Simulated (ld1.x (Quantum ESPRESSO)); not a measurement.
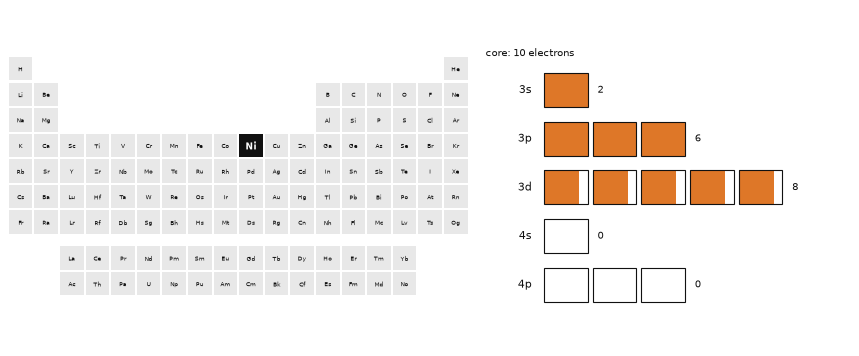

Fig. 1: Left, the place of nickel in the periodic table; right, the valence shells of the reference configuration: a box for each of the 2l + 1 orbitals, shaded by the share of the shell that is filled, with the electron count at the right.

## Pseudopotential generation, with input and output: Ni

- system: nickel (Ni, Z = 28), core [Ne], reference valence 3s2 3p6 3d8 4s0 4p0 (an ion of charge +2), valence charge 18.
- method: PAW potential, PBE, scalar-relativistic, made with ld1.x (Quantum ESPRESSO) 7.5

## The input
```
 &input
   title='Ni', zed=28., rel=1, dft='PBE', iswitch=3,
   config='[Ar] 3d8 4s0 4p0',
   nld=3, rlderiv=1.55, eminld=-12.0, emaxld=5.0, deld=0.04
 /
 &inputp
   pseudotype=3, lpaw=.true., tm=.true., lloc=-2, rcloc=1.40,
   nlcc=.true., rcore=0.70,
   which_augfun='BESSEL', rmatch_augfun=0.80,
   file_pseudopw='Ni.UPF', file_wfcaegen='ae.wfc', file_wfcncgen='nc.wfc', file_beta='beta', file_chi='chi', file_wfcusgen='us.wfc'
 /
6
3S  1  0   2.00   0.00  1.00  1.20  0.0
4S  2  0   0.00   0.00  1.00  1.20  0.0
3P  2  1   6.00   0.00  1.20  1.40  0.0
4P  3  1   0.00   0.00  1.20  1.40  0.0
3D  3  2   8.00   0.00  1.30  1.35  0.0
3D  3  2   0.00  -1.97  1.30  1.35  0.0
 &test
   configts(1)='3s2 3p6 3d8 4s0 4p0'
 /
```

## Input of the test run
```
 &input
   title='Ni', zed=28., rel=1, dft='PBE', iswitch=2,
   config='[Ar] 3d8 4s0 4p0'
 /
 &test
   file_pseudo='Ni.UPF', nconf=8,
   configts(1)='3s2 3p6 3d8 4s0 4p0',
   configts(2)='3s2 3p6 3d8 4s2 4p0',
   configts(3)='3s2 3p6 3d8 4s1 4p0',
   configts(4)='3s2 3p6 3d7 4s0 4p0',
   configts(5)='3s2 3p5 3d8 4s2 4p0',
   configts(6)='3s2 3p6 3d8 4s1.5 4p0',
   configts(7)='3s2 3p6 3d8 4s0 4p1',
   configts(8)='3s2 3p6 3d6 4s0 4p0'
 /
```

Hardware: 1 CPU thread, shared host.

Launched with:
```bash
ld1.x < Ni.in > Ni.out
```

## Log
```
     Program LD1 v.7.5
     --------------------------- All-electron run ----------------------------

     Ni
     scalar relativistic calculation

     atomic number is 28.00
     dft =PBE   lsd =0 sic =0 latt =0  beta=0.20 tr2=1.0E-14
     Exchange-correlation= PBE
                           (   1   4   3   4   0   0   0)
     mesh =1195 r(mesh) =  98.77016 a.u. xmin = -7.00 dx = 0.01250
     1 Ry =  13.60569312 eV, c = 137.03599908

     n l     nl                  e(Ry)          e(Ha)          e(eV)
     1 0     1S 1( 2.00)      -605.0465      -302.5232     -8232.0769
     2 0     2S 1( 2.00)       -73.5871       -36.7936     -1001.2036
     2 1     2P 1( 6.00)       -63.5099       -31.7549      -864.0959
     3 0     3S 1( 2.00)        -9.6097        -4.8048      -130.7463
     3 1     3P 1( 6.00)        -6.6955        -3.3477       -91.0968
     3 2     3D 1( 8.00)        -2.0848        -1.0424       -28.3656
     4 0     4S 1( 0.00)        -1.5912        -0.7956       -21.6493
     4 1     4P 1( 0.00)        -1.1041        -0.5520       -15.0218

     final scf error:  1.4E-15 reached in  34 iterations

     Etot =   -3039.116953 Ry,   -1519.558476 Ha,  -41349.292622 eV

     Ekin =    3081.383681 Ry,    1540.691841 Ha,   41924.360760 eV
     Encl =   -7257.101036 Ry,   -3628.550518 Ha,  -98737.889659 eV
     Eh   =    1262.241214 Ry,     631.120607 Ha,   17173.666607 eV
     Exc  =    -125.640812 Ry,     -62.820406 Ha,   -1709.430330 eV

     normalization and overlap integrals

     s(1S/1S) =  1.000000  <r> =   0.0541  <r2> =    0.0039  r(max) =   0.0353
     s(2S/2S) =  1.000000  <r> =   0.2449  <r2> =    0.0708  r(max) =   0.2055
     s(2P/2P) =  1.000000  <r> =   0.2153  <r2> =    0.0569  r(max) =   0.1641
     s(3S/3S) =  1.000000  <r> =   0.7407  <r2> =    0.6338  r(max) =   0.6410
     s(3P/3P) =  1.000000  <r> =   0.7790  <r2> =    0.7163  r(max) =   0.6491
     s(3D/3D) =  1.000000  <r> =   0.9690  <r2> =    1.2282  r(max) =   0.6331
     s(4S/4S) =  1.000000  <r> =   2.3490  <r2> =    6.2677  r(max) =   2.0244
     s(4P/4P) =  1.000000  <r> =   2.8282  <r2> =    9.1203  r(max) =   2.4419

     ------------------------ End of All-electron run ------------------------

     --------------------- Generating PAW atomic setup --------------------

      Generating local potential from pseudized AE potential:
      Matching radius rcloc =   1.4000
      Enforcing V''(0)=0 (lloc=-2)

      Local pseudo, rcloc= 1.409 Estimated cut-off energy=    15.88 Ry

      Computing core charge for nlcc:

       r > 0.71 : true rho core
       r < 0.71 : rho core = a sin(br)/r    a=   0.50  b=   4.06

      Integrated core pseudo-charge :   0.10
      Wfc-us  3S rcutus= 1.213  Estimated cut-off energy=    36.69 Ry
      Wfc-us  4S rcutus= 1.213  Estimated cut-off energy=    74.96 Ry
      Wfc-us  3P rcutus= 1.409  Estimated cut-off energy=    43.05 Ry
      Wfc-us  4P rcutus= 1.409  Estimated cut-off energy=    81.88 Ry
      Wfc-us  3D rcutus= 1.340  Estimated cut-off energy=    64.67 Ry
      Wfc-us  3D rcutus= 1.340  Estimated cut-off energy=    65.45 Ry

     Required augmentation: BESSEL   radius:    0.800000
     Suggested rho cutoff for augmentation: 154.07 Ry

     Estimated PAW energy = -426.686565 Ryd

     The PAW screened D coefficients
    -4.24555    -0.62025     0.00000     0.00000     0.00000     0.00000
    -0.62025    -0.62394     0.00000     0.00000     0.00000     0.00000
     0.00000     0.00000    -6.34606    -1.50652     0.00000     0.00000
     0.00000     0.00000    -1.50652    -2.36189     0.00000     0.00000
     0.00000     0.00000     0.00000     0.00000    -3.54708    -1.98203
     0.00000     0.00000     0.00000     0.00000    -1.98203    -1.10734

     The PAW descreened D coefficients (US)
    -5.02091    -2.36817     0.00000     0.00000     0.00000     0.00000
    -2.36817    -1.72809     0.00000     0.00000     0.00000     0.00000
     0.00000     0.00000     0.90366    -3.33285     0.00000     0.00000
     0.00000     0.00000    -3.33285    -4.83818     0.00000     0.00000
     0.00000     0.00000     0.00000     0.00000     2.78943     1.60397
     0.00000     0.00000     0.00000     0.00000     1.60397     0.92200

     ------------------- End of pseudopotential generation -------------------

     --------------------------- All-electron run ----------------------------

     Ni
     scalar relativistic calculation

     atomic number is 28.00
     dft = SLA  PW   PBX  PBC   lsd =0 sic =0 latt =0  beta=0.20 tr2=1.0E-14
     Exchange-correlation=  SLA  PW   PBX  PBC
                           (   1   4   3   4   0   0   0)
     mesh =1195 r(mesh) =  98.77016 a.u. xmin = -7.00 dx = 0.01250
     1 Ry =  13.60569312 eV, c = 137.03599908

     n l     nl                  e(Ry)          e(Ha)          e(eV)
     1 0     1S 1( 2.00)      -605.0465      -302.5232     -8232.0769
     2 0     2S 1( 2.00)       -73.5871       -36.7936     -1001.2036
     2 1     2P 1( 6.00)       -63.5099       -31.7549      -864.0959
     3 0     3S 1( 2.00)        -9.6097        -4.8048      -130.7463
     3 1     3P 1( 6.00)        -6.6955        -3.3477       -91.0968
     3 2     3D 1( 8.00)        -2.0848        -1.0424       -28.3656
     4 0     4S 1( 0.00)        -1.5912        -0.7956       -21.6493
     4 1     4P 1( 0.00)        -1.1041        -0.5520       -15.0218

     final scf error:  1.4E-15 reached in  34 iterations

     Etot =   -3039.116953 Ry,   -1519.558476 Ha,  -41349.292622 eV

     Ekin =    3081.383681 Ry,    1540.691841 Ha,   41924.360760 eV
     Encl =   -7257.101036 Ry,   -3628.550518 Ha,  -98737.889659 eV
     Eh   =    1262.241214 Ry,     631.120607 Ha,   17173.666607 eV
     Exc  =    -125.640812 Ry,     -62.820406 Ha,   -1709.430330 eV

     normalization and overlap integrals

     s(1S/1S) =  1.000000  <r> =   0.0541  <r2> =    0.0039  r(max) =   0.0353
     s(2S/2S) =  1.000000  <r> =   0.2449  <r2> =    0.0708  r(max) =   0.2055
     s(2P/2P) =  1.000000  <r> =   0.2153  <r2> =    0.0569  r(max) =   0.1641
     s(3S/3S) =  1.000000  <r> =   0.7407  <r2> =    0.6338  r(max) =   0.6410
     s(3P/3P) =  1.000000  <r> =   0.7790  <r2> =    0.7163  r(max) =   0.6491
     s(3D/3D) =  1.000000  <r> =   0.9690  <r2> =    1.2282  r(max) =   0.6331
     s(4S/4S) =  1.000000  <r> =   2.3490  <r2> =    6.2677  r(max) =   2.0244
     s(4P/4P) =  1.000000  <r> =   2.8282  <r2> =    9.1203  r(max) =   2.4419

     ------------------------ End of All-electron run ------------------------

     Computing logarithmic derivative in   1.54738
     Computing logarithmic derivative in   1.54738
     Computing the partial wave expansion
     R is outside the sphere for l=    0 j= 0.00
     R is outside the sphere for l=    0 j= 0.00
     R is outside the sphere for l=    1 j= 0.00
     R is outside the sphere for l=    1 j= 0.00
     R is outside the sphere for l=    2 j= 0.00
     R is outside the sphere for l=    2 j= 0.00

     ---------------------- Testing the pseudopotential ----------------------

     Ni
     scalar relativistic calculation

     atomic number is 28.00   valence charge is 18.00
     dft = SLA  PW   PBX  PBC   lsd =0 sic =0 latt =0  beta=0.20 tr2=1.0E-14
     mesh =1195 r(mesh) =  98.77016 xmin = -7.00 dx = 0.01250

     n l     nl             e AE (Ry)        e PS (Ry)    De AE-PS (Ry)
     1 0     3S   1( 2.00)       -9.60968       -9.60968        0.00000
     2 1     3P   1( 6.00)       -6.69549       -6.69550        0.00001
     3 2     3D   1( 8.00)       -2.08483       -2.08484        0.00001
     2 0     4S   1( 0.00)       -1.59120       -1.59119       -0.00000
     3 1     4P   1( 0.00)       -1.10409       -1.10408       -0.00001

     eps = 4.5E-15  iter =  5

     Etot =   -3039.116953 Ry,   -1519.558476 Ha,  -41349.292622 eV
     Etotps =  -426.686580 Ry,    -213.343290 Ha,   -5805.366665 eV

     Ekin =     378.138800 Ry,     189.069400 Ha,    5144.840469 eV
     Encl =    -951.171144 Ry,    -475.585572 Ha,  -12941.342698 eV
     Ehrt =     271.986568 Ry,     135.993284 Ha,    3700.565779 eV
     Ecxc =    -125.640803 Ry,     -62.820402 Ha,   -1709.430215 eV
     (Ecc =      -0.078602 Ry,      -0.039301 Ha,      -1.069433 eV)

     ---------------------- End of pseudopotential test ----------------------
```

## Output of the test run (extracts)
```
     ---------------------- Testing the pseudopotential ----------------------

     Ni
     scalar relativistic calculation

     atomic number is 28.00   valence charge is 18.00
     dft =SLA  PW   PBX  PBC   lsd =0 sic =0 latt =0  beta=0.20 tr2=1.0E-14
     mesh =1195 r(mesh) =  98.77016 xmin = -7.00 dx = 0.01250

     n l     nl             e AE (Ry)        e PS (Ry)    De AE-PS (Ry)
     1 0     3S   1( 2.00)       -9.60968       -9.60968        0.00000
     2 1     3P   1( 6.00)       -6.69549       -6.69550        0.00001
     3 2     3D   1( 8.00)       -2.08483       -2.08484        0.00001
     2 0     4S   1( 0.00)       -1.59120       -1.59119       -0.00000
     3 1     4P   1( 0.00)       -1.10409       -1.10408       -0.00001

     eps = 9.3E-15  iter =  4

     Etot =   -3039.116953 Ry,   -1519.558476 Ha,  -41349.292622 eV
     Etotps =  -426.686580 Ry,    -213.343290 Ha,   -5805.366668 eV

     Ekin =     378.138799 Ry,     189.069400 Ha,    5144.840460 eV
     Encl =    -951.171144 Ry,    -475.585572 Ha,  -12941.342692 eV
     Ehrt =     271.986568 Ry,     135.993284 Ha,    3700.565779 eV
     Ecxc =    -125.640803 Ry,     -62.820402 Ha,   -1709.430215 eV
     (Ecc =      -0.078602 Ry,      -0.039301 Ha,      -1.069433 eV)

     ---------------------- End of pseudopotential test ----------------------
```

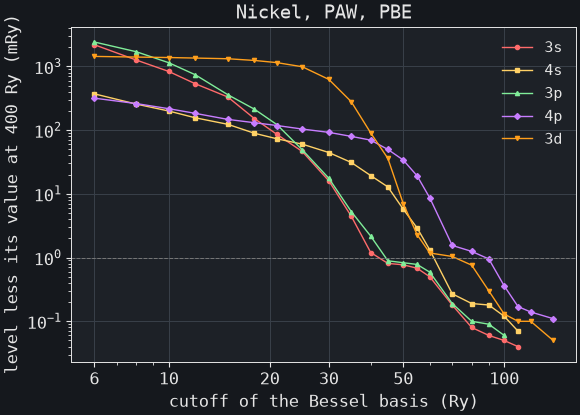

Fig. 2: The pseudo-atom Hamiltonian at the reference potential is diagonalised in spherical Bessel functions (20 bohr box) up to the cutoff. Curves: distance of each valence level from its value at 400 Ry.

- Hardest occupied shell: 3d: its level needs 80 Ry to come within 1 mRy, against 45 Ry for 3s.
- Cutoffs from which each level stays within 1 mRy: 3s: 45 Ry; 4s: 70 Ry; 3p: 45 Ry; 4p: 90 Ry; 3d: 80 Ry.
- Cutoffs for 10 and 1 mRy in the occupation-weighted sum of levels: 70 Ry and 120 Ry, on the ladder of cutoffs that was run.

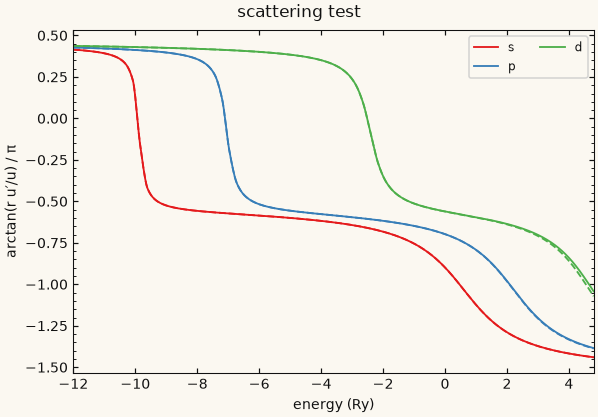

Fig. 3: Unwrapped phase arctan(r u′/u) in units of π against energy, all-electron (solid) and pseudo (dashed); the pseudo phase is matched to the all-electron one at the reference energy. Here u = r R(r).

- Poles, where the radial function vanishes at the test radius: s: all-electron at -9.3 Ry, pseudo at -9.3 Ry; p: all-electron at -6.2 Ry, pseudo at -6.2 Ry; d: all-electron at -1.2 Ry, pseudo at -1.2 Ry.
- Range over which the phases agree within 0.05 rad: s: over the whole range drawn; p: over the whole range drawn; d: up to about 3.8 Ry.
- First channel to depart above its reference energy: the d channel: its phase error passes 0.05 rad 5.9 Ry above its reference energy, while s stays within 0.05 rad to the top of the range.
- Ghost states: the plot shows none: the two phases stay within 0.10 rad of each other in all channels drawn. The separate test gives: no ghost state below the valence levels in the s, p, d, f channels.

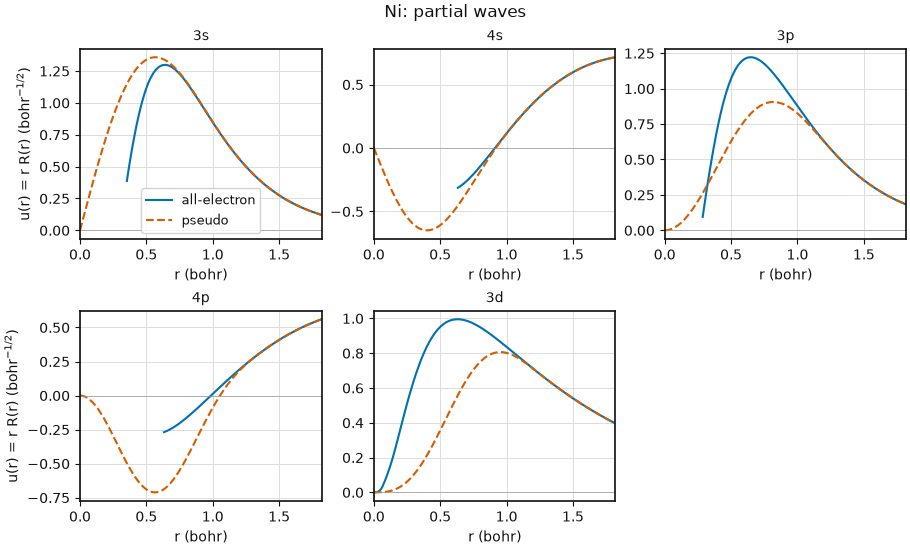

Fig. 4: Pseudo-waves (dashed) against the all-electron radial functions (solid). The innermost oscillations of some all-electron curves aren't drawn. Reference configuration 3s2 3p6 3d8 4s0 4p0.

- Matching radii: 3s at 1.20 bohr; 4s at 1.20 bohr; 3p at 1.40 bohr; 4p at 1.40 bohr; 3d at 1.35 bohr. The curves merge smoothly, so the plot gives these only roughly.
- Nodes of the pseudo-waves: 3s has no node; 4s has a node at about 0.9 bohr; 3p has no node; 4p has a node at about 1.1 bohr; 3d has no node. A node in 4s and 4p is allowed, since a lower shell of the same l is also in the valence.
- Cutoffs needed: 70 Ry (loose) and 120 Ry (tight), as the cutoffs, on a coarse ladder, from which the occupation-weighted sum of valence levels, in a spherical-Bessel basis at the reference potential, stays within 10 and 1 mRy of its value at 400 Ry.

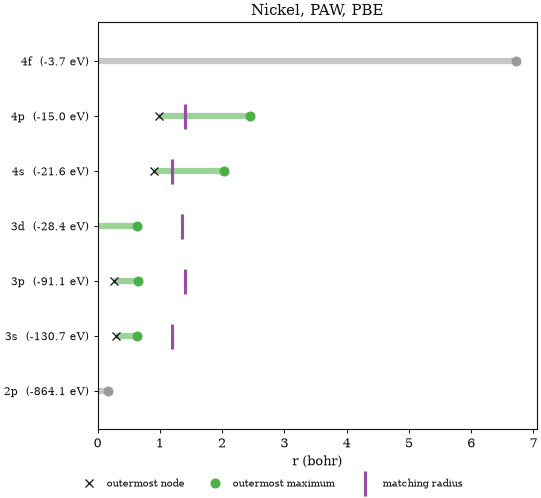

Fig. 5: Outer shells of the all-electron reference atom: each bar runs from the outermost node (or the nucleus) to the outermost maximum of u(r); the tick is the radius chosen for the pseudo-wave. Shells without a tick have no pseudo-wave of their own. Levels, nodes and maxima are from ld1.x, scalar-relativistic.

- Radii against the shells: 3s: 1.20 bohr, outside the maximum; 3p: 1.40 bohr, outside the maximum; 3d: 1.35 bohr, outside the maximum; 4s: 1.20 bohr, between node and maximum; 4p: 1.40 bohr, between node and maximum.

## Key numbers

- outcome: generated
- cutoffs needed: 70 Ry and 120 Ry (the cutoffs, on a coarse ladder, from which the occupation-weighted sum of valence levels, in a spherical-Bessel basis at the reference potential, stays within 10 and 1 mRy of its value at 400 Ry); ghost states and empty shells don't enter this sum
- ghost test: no ghost state below the valence levels in the s, p, d, f channels (spherical-Bessel basis up to 400 Ry, 20 bohr box)
- configuration tests: test run stopped at test 1 of 7 (negative rho)
- lowest eigenvalue of the overlap operator S in a Bessel basis (separate test): 0.092 (p channel)
- range over which the phases arctan(r u′/u) at the test radius agree within 0.05 rad (a looser test near the poles than one of phase shifts): s: over the whole range computed; p: over the whole range computed; d: up to about 3.8 Ry
- wall time: 1 s
